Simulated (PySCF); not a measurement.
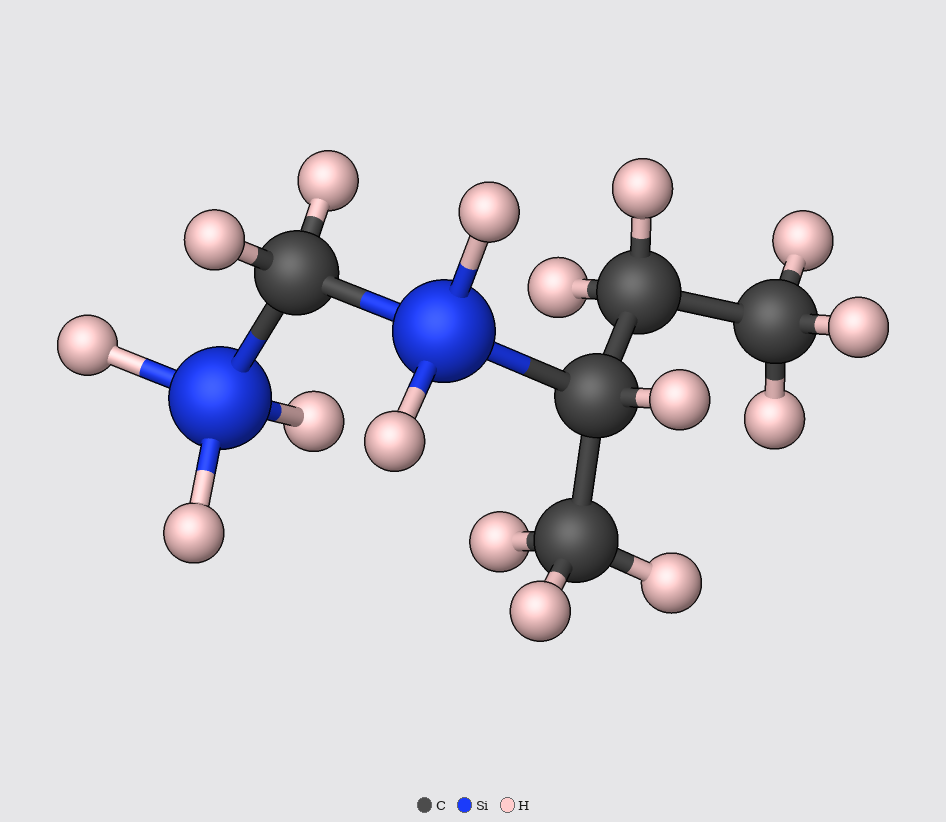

The picture comes from a calculation with PySCF.

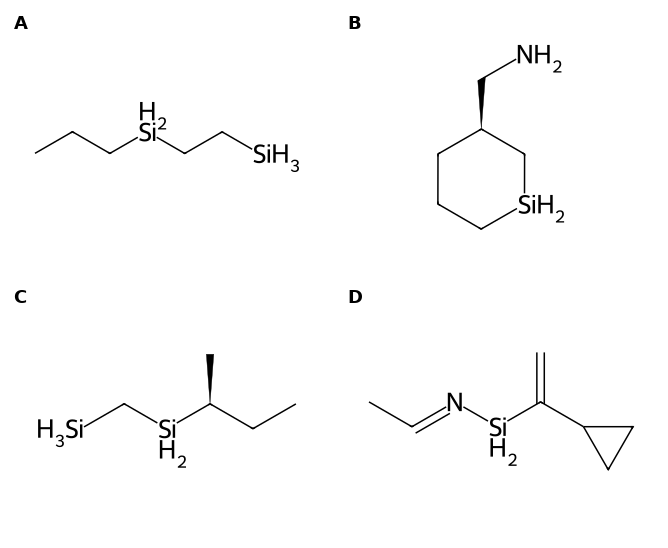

**The first picture shows one of the molecules drawn in the second. Which?**

C, `CC[C@H](C)[SiH2]C[SiH3]`.

Timing: 4 timed runs behind this (inputs of 22 to 23 atoms) took 5 to 8.2 min of wall time each, on one thread of Arm Neoverse N1. The hosts were shared with other jobs.
